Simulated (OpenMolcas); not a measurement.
# Pa⁴⁺ complex: multiconfigurational calculation

Pa⁴⁺ with 2 ligands (F; linear, 2.08 Å), with no charges around it. Computed at this level: state-averaged CASSCF, active space 1 electron in the shell 5f, basis ANO-RCC-VDZP on the metal and ANO-RCC-VDZP on the ligands, DKH2 scalar Hamiltonian, spin-orbit coupling by RASSI with atomic mean-field integrals (OpenMolcas).

## The input
```
&GATEWAY
Coord
3

Pa 0.0 0.0 0.0
F 0.000000 0.000000 2.080000
F 0.000000 0.000000 -2.080000
Basis=Pa.ANO-RCC-VDZP,F.ANO-RCC-VDZP
Group=XYZ
NoMove
AngMom=0.0 0.0 0.0
AMFI
RICD
&SEWARD
&RASSCF
FileOrb=start.orb
Symmetry=2
Spin=2
nActEl=1 0 0
Inactive=26 27
Ras2=0 7
CIRoot=7 7 1
SDav=7
CIMx=300
Iter=150 100
PrWF=0.3
OrbListing=Nothing
MaxOrb=0
LevShft=1.0
>>> COPY $Project.JobIph JOB001
&RASSI
NrOfJobIphs=1 7
1 2 3 4 5 6 7
IphNames
JOB001
EJob
SpinOrbit
DIPRint=1.0
SOCoupling=1000.0
Subsets=2
Property=9
'ANGMOM' 1 'ANGMOM' 2 'ANGMOM' 3 'MLTPL  1' 1 'MLTPL  1' 2 'MLTPL  1' 3
'AMFI' 1 'AMFI' 2 'AMFI' 3
SOProperty=3
'ANGMOM' 1 'ANGMOM' 2 'ANGMOM' 3
```

The file start.orb holds starting orbitals from an earlier step. A driver script formed the levels outside the program, from RASSI's spin-orbit matrix and the active-space energies, averaged over the components of each term or state.

Hardware: 1 thread of Arm Neoverse V1, 24 GiB of memory available, shared host.

Command:
```bash
OMP_NUM_THREADS=1 MOLCAS_MEM=2457 MOLCAS_PROJECT=a pymolcas a.inp > a.log  # once for each step of the input, in one work folder
```

## Output (extracts)
```
--- SEWARD ---
Basis set label: PA.ANO-RCC...8S7P5D3F1G.

      Electronic valence basis set:
      ------------------
      Associated Effective Charge  91.000000 au
      Associated Actual Charge     91.000000 au
      Nuclear Model: Point charge

      Shell  nPrim  nBasis  Cartesian Spherical Contaminant
         s      27       8        X
         p      24       7        X
         d      18       5                 X
         f      14       3                 X
         g       6       1                 X
                  Relativistic Douglas-Kroll-Hess integrals:
                    - DKH order of Hamiltonian: 2
                    - DKH order of Properties : 0
                  Atomic mean-field integrals
--- RASSCF ---
Wave function specifications:
      -----------------------------

      Number of closed shell electrons         106
      Number of electrons in active shells       1
      Max number of holes in RAS1 space          0
      Max nr of electrons in RAS3 space          0
      Number of inactive orbitals               53
      Number of active orbitals                  7
      Number of secondary orbitals              52
      Spin quantum number                      0.5
      State symmetry                             2
Orbital specifications:
      -----------------------

      Symmetry species                           1   2
                                                ag  au
      Frozen orbitals                            0   0
      Inactive orbitals                         26  27
      Active orbitals                            0   7
      RAS1 orbitals                              0   0
      RAS2 orbitals                              0   7
      RAS3 orbitals                              0   0
      Secondary orbitals                        30  22
      Deleted orbitals                           0   0
      Number of basis functions                 56  56
      Number of CSFs                             7
      Number of root(s) required                 7
      Iter CI   SX   CI       RASSCF       Energy    max ROT     max BLB   max BLB  Level Ln srch  Step   QN
          iter iter root      energy       change     param      element    value   shift minimum  type update
 Nr of preliminary CI iterations:   1
      Total energies have been shifted. Add               -27000.00 au
        1   1   10    0  -375.77126378    0.00E+00  -8.93E-02   26  38 1  3.59E-01*  0.91   0.00    SX    NO
        2   1    9    0  -376.24117187   -4.70E-01* -6.03E-02   26  38 1  1.92E-01*  0.80   0.00    SX    NO
        3   1    9    0  -376.32887838   -8.77E-02* -3.70E-02   26  38 1  1.03E-01*  0.85   0.00    SX    NO
        4   1    9    0  -376.35695672   -2.81E-02* -2.48E-02   27  31 2  6.81E-02*  0.87   0.00    SX    NO
        5   1    8    0  -376.36770533   -1.07E-02* -3.27E-02   27  31 2  4.66E-02*  0.88   2.50    LS   YES
        6   1    8    0  -376.37423010   -6.52E-03*  1.15E-02   27  31 2  1.49E-02*  0.89   1.21    QN   YES
        7   1    8    0  -376.37518811   -9.58E-04*  7.87E-03   26  41 1 -8.81E-03*  0.89   1.52    QN   YES
        8   1    7    0  -376.37551875   -3.31E-04*  3.35E-03   26  41 1 -3.97E-03*  0.89   1.35    QN   YES
        9   1    7    0  -376.37559513   -7.64E-05* -2.09E-03   27  31 2  2.23E-03*  0.89   1.48    QN   YES
       10   1    7    0  -376.37562242   -2.73E-05* -1.05E-03   26  44 1 -1.38E-03*  0.89   1.44    QN   YES
       11   1    6    0  -376.37563056   -8.14E-06* -3.97E-04   26  38 1  8.11E-04*  0.89   1.37    QN   YES
       12   1    6    0  -376.37563251   -1.95E-06* -2.14E-04   26  41 1  4.36E-04*  0.89   1.38    QN   YES
       13   1    6    0  -376.37563301   -4.95E-07* -1.17E-04   26  41 1  1.95E-04*  0.89   1.39    QN   YES
       14   1    5    0  -376.37563313   -1.22E-07*  4.16E-05   26  37 2  6.02E-05   0.89   1.33    QN   YES
       15   1    5    0  -376.37563315   -2.21E-08* -2.03E-05   27  44 2  2.92E-05   0.89   1.30    QN   YES
       16   1    4    0  -376.37563316   -3.41E-09  -1.08E-05   27  44 2  1.46E-05   0.89   1.36    QN   YES
      Convergence after 16 iterations
       17   1    4    0  -376.37563316   -8.00E-10  -1.08E-05   27  44 2  5.79E-06   0.89   1.36    QN   YES
      Natural orbitals and occupation numbers for root  1
      sym 2:   0.000000   0.000000   0.000000  -0.000000  -0.000000   0.000000   1.000000
      Natural orbitals and occupation numbers for root  2
      sym 2:   1.000000  -0.000000   0.000000   0.000000   0.000000   0.000000   0.000000
      Natural orbitals and occupation numbers for root  3
      sym 2:   0.000000   1.000000   0.000000   0.000000   0.000000  -0.000000   0.000000
::    RASSCF root number  1 Total energy: -27376.39354072
::    RASSCF root number  2 Total energy: -27376.39354072
::    RASSCF root number  3 Total energy: -27376.38871302
::    RASSCF root number  4 Total energy: -27376.38871302
::    RASSCF root number  5 Total energy: -27376.36669219
::    RASSCF root number  6 Total energy: -27376.36669219
::    RASSCF root number  7 Total energy: -27376.33154025
--- RASSI ---
SPIN-FREE ENERGIES:
  (Shifted by EMIN (a.u.) =     -27376.3935407208)

 SF State       Relative EMIN(au)   Rel lowest level(eV)    D:o, cm**(-1)      Abs_M

     1             0.0000000000        0.0000000000              0.0000         3.0
     2             0.0000000000        0.0000000000              0.0000         3.0
     3             0.0048277011        0.1313684382           1059.5579         2.0
     4             0.0048277011        0.1313684382           1059.5579         2.0
     5             0.0268485342        0.7305858342           5892.5721         1.0
     6             0.0268485342        0.7305858342           5892.5721         1.0
     7             0.0620004688        1.6871187044          13607.5300         0.0
     Dipole printing threshold changed to   1.00000000E+00
Eigenvalues of complex Hamiltonian:
   -----------------------------------
  (Shifted by EMIN (a.u.) =     -27376.3935407208)

 SO State       Relative EMIN(au)   Rel lowest level(eV)    D:o, cm**(-1)      Omega

     1            -0.0150662652        0.0000000000              0.0000         2.5
     2            -0.0150662652        0.0000000000              0.0000         2.5
     3            -0.0071682118        0.2149169806           1733.4224         1.5
     4            -0.0071682118        0.2149169806           1733.4224         1.5
     5             0.0117372074        0.7293596455           5882.6823         3.5
     6             0.0117372074        0.7293596455           5882.6823         3.5
     7             0.0160334240        0.8462656543           6825.5928         2.5
     8             0.0160334240        0.8462656543           6825.5928         2.5
     9             0.0173909890        0.8832068783           7123.5439         0.5
    10             0.0173909890        0.8832068783           7123.5439         0.5
    11             0.0352508641        1.3691988400          11043.3334         1.5
    12             0.0352508641        1.3691988400          11043.3334         1.5
    13             0.0671749318        2.2378969751          18049.8564         0.5
    14             0.0671749318        2.2378969751          18049.8564         0.5
Weights of the five most important spin-orbit-free states for each spin-orbit state.

 SO State  Total energy (au)           Spin-free states, spin, and weights
 -------------------------------------------------------------------------------------------------------
    1        -0.015066       2 0.5  0.4465    1 0.5  0.4465    4 0.5  0.0535    3 0.5  0.0535    5 0.5  0.0000
    2        -0.015066       1 0.5  0.4465    2 0.5  0.4465    4 0.5  0.0535    3 0.5  0.0535    5 0.5  0.0000
    3        -0.007168       3 0.5  0.4514    4 0.5  0.4514    5 0.5  0.0486    6 0.5  0.0486    1 0.5  0.0000
    4        -0.007168       3 0.5  0.4514    4 0.5  0.4514    5 0.5  0.0486    6 0.5  0.0486    1 0.5  0.0000
    5         0.011737       2 0.5  0.5000    1 0.5  0.5000    4 0.5  0.0000    3 0.5  0.0000    5 0.5  0.0000
    6         0.011737       2 0.5  0.5000    1 0.5  0.5000    4 0.5  0.0000    3 0.5  0.0000    5 0.5  0.0000
    7         0.016033       4 0.5  0.4465    3 0.5  0.4465    1 0.5  0.0535    2 0.5  0.0535    6 0.5  0.0000
    8         0.016033       4 0.5  0.4465    3 0.5  0.4465    1 0.5  0.0535    2 0.5  0.0535    6 0.5  0.0000
    9         0.017391       6 0.5  0.4480    5 0.5  0.4480    7 0.5  0.1039    4 0.5  0.0000    3 0.5  0.0000
   10         0.017391       6 0.5  0.4480    5 0.5  0.4480    7 0.5  0.1039    4 0.5  0.0000    3 0.5  0.0000
   11         0.035251       5 0.5  0.4514    6 0.5  0.4514    3 0.5  0.0486    4 0.5  0.0486    1 0.5  0.0000
   12         0.035251       5 0.5  0.4514    6 0.5  0.4514    3 0.5  0.0486    4 0.5  0.0486    1 0.5  0.0000
```

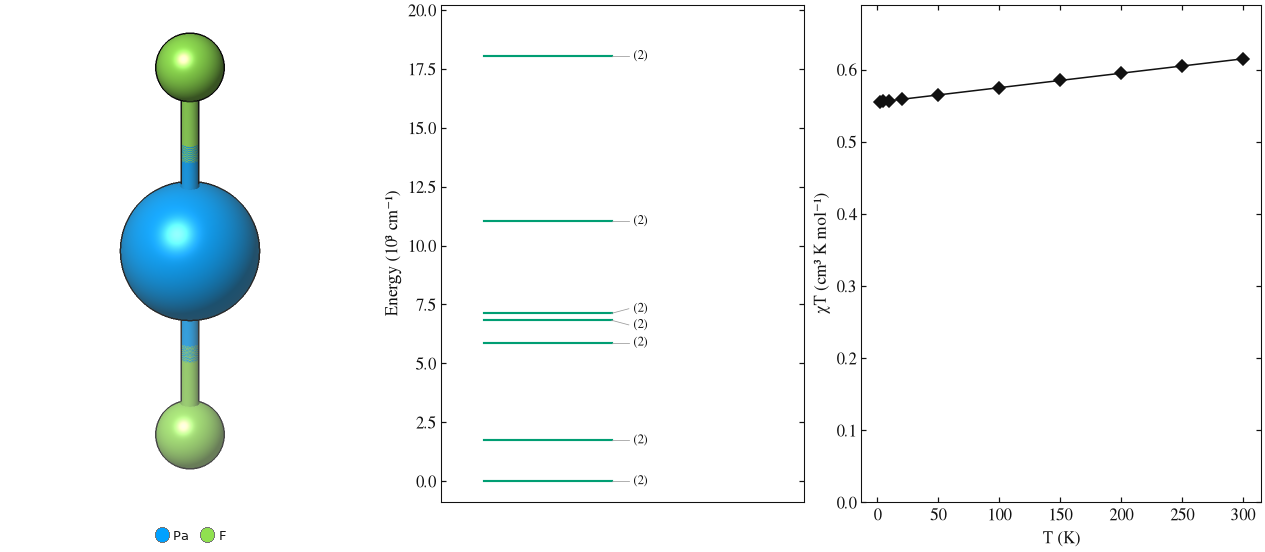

Figure 1. Pa⁴⁺ (5f) with 2 ligands, F⁻, at 2.08 Å (arrangement: linear, D∞h), and its levels and susceptibility. Labels give the representation in O, Td, D4 or D3 as the site allows (double group for half-integer spin) where it could be assigned and, in brackets, the degeneracy; spin-free states, where drawn, share the zero of the spin-orbit levels. Powder susceptibility by Van Vleck's formula. The ground level is a Kramers doublet, 100 % from states of spin multiplicity 2. Its principal g values are 0.00, 0.00 and 4.21, easy-axis. The next level lies at 1,730 cm⁻¹. χT is 0.555 cm³ K mol⁻¹ at 2 K and 0.615 at 300 K, an effective moment of 2.22 μB. The active orbitals hold 88 to 100 % metal character (Löwdin), and the Mulliken charge of the metal is +2.88.

## Results in brief

| quantity | value |
| --- | --- |
| outcome | converged |
| energy of the lowest spin-free term | −27376.39354 hartree |
| energy of the lowest spin-orbit level | −27376.40861 hartree |
| largest spread among components of a term | 0.0 cm⁻¹ |
| wall time | 7.1 s |
| peak memory | 1.3 GiB |

## Notes

Limits: covalent bonds, ligand orbitals missing from the active space; distances are set from ionic radii, not optimised.
